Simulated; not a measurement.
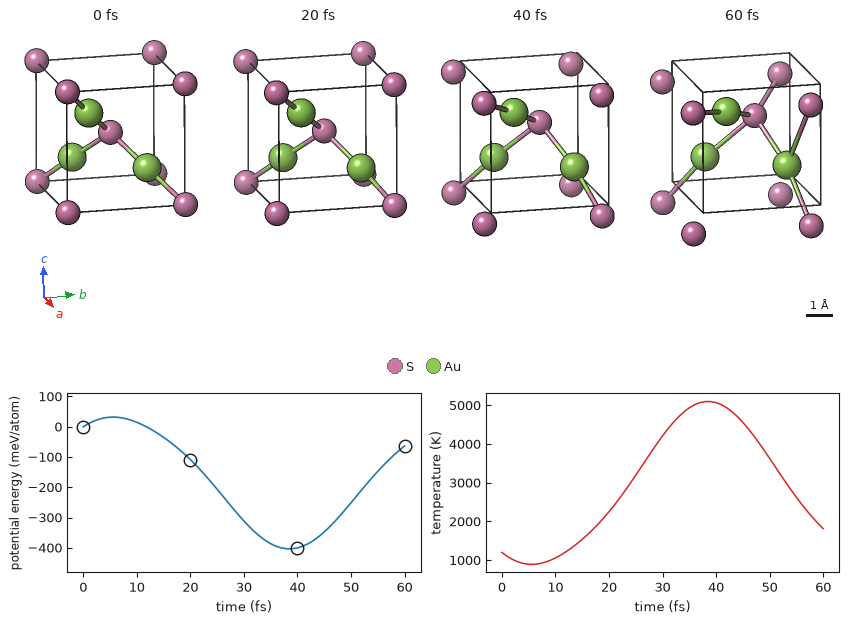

First-principles dynamics of a defect cell of composition Au3S2 (5 atoms in the cell), 60 fs long. Frames and the history of the run. Style: ball-and-stick. Shown: the simulation cell, slightly off an axis. Bonds to atoms that aren't drawn are left out.

Theory: DFT, PAW plane waves, PBE. Settings: plane-wave cutoff 420 eV; k-point mesh 3 × 3 × 3; Fermi-Dirac smearing 0.1 eV; constant energy (NVE); velocities drawn for 1200 K; time step 1 fs.

> What happens in this trajectory?

Over the second half the temperature averages 3962 K (spread ±1066 K). The starting point lies high in potential energy, and that energy turns into motion. The potential energy is still drifting at the end, so the run hasn't reached equilibrium. The potential energy in the second half lies on average 286 meV per atom below the first frame. The first frame is far from relaxed (forces up to 4.8 eV/Å), so much of the motion is the structure settling. In the second half of the run the atoms are, in the root-mean-square, this far from where they began (common drift taken out): S 0.68 Å, Au 0.15 Å. The run lasts only 60 fs, too short to tell vibration from diffusion. The total energy stays between −0.3 and 0.016 meV per atom of its start. A straight-line fit has a slope that amounts to −0.13 meV per atom over 60 fs (under 0.1 % of the mean kinetic energy), and the ripple about it is under 0.1 % of the kinetic energy's fluctuation. With a drift under 2 % and a ripple under 7 %, the integration is accurate.

Limits of the set-up: the cell has an odd number of electrons but was run without spin polarisation; the k-point mesh is coarse for a cell with partly filled bands; the periodic images lie only 4.8 Å apart, so the values are limited by the cell's size.

Cost: 91 s on 2 threads of Intel(R) Xeon(R) Platinum 8488C (Sapphire Rapids), with other jobs on the host, peak memory 0.47 GiB.
